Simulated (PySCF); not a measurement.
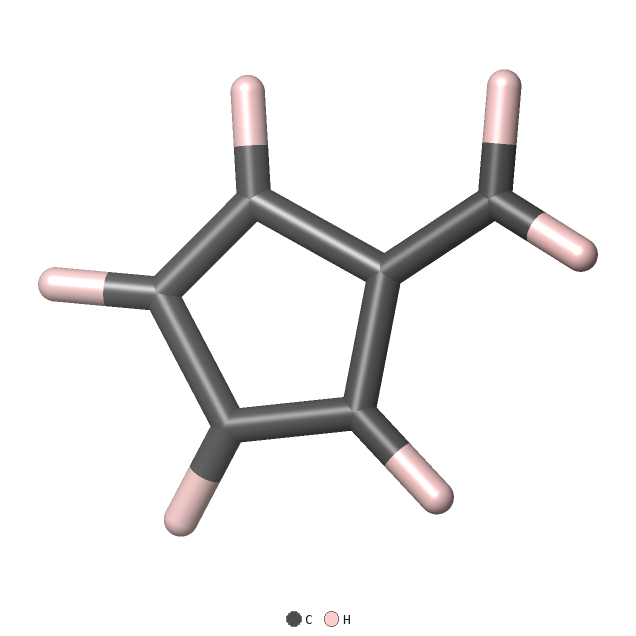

Geometry: a frame of a GFN2-xTB molecular-dynamics simulation, not a minimum. Method: PBE0/def2-SVPD, gas phase (PySCF 2.14.0). Excitations: vertical, linear response.

Predict the main results.

The species is C6H6 (`C=C1C=CC=C1`).
- dipole moment: 0.47 D
- HOMO energy (Kohn–Sham orbital): −6.56 eV
- LUMO energy (Kohn–Sham orbital): −1.84 eV
- HOMO–LUMO gap: 4.72 eV
- mean static polarisability: 72.4 bohr³
- lowest vertical singlet excitation: 3.67 eV
- its oscillator strength: 0.015
- brightest of the 5 lowest singlets: 5.34 eV
- its oscillator strength: 0.34

Timing: the TDDFT PBE0/def2-SVPD run behind this (12 atoms in its input) needed 12 s (wall time) on one thread of Intel Xeon Platinum 8488C, with a peak memory of 0.73 GiB. The host was shared with other jobs, which can slow a run.
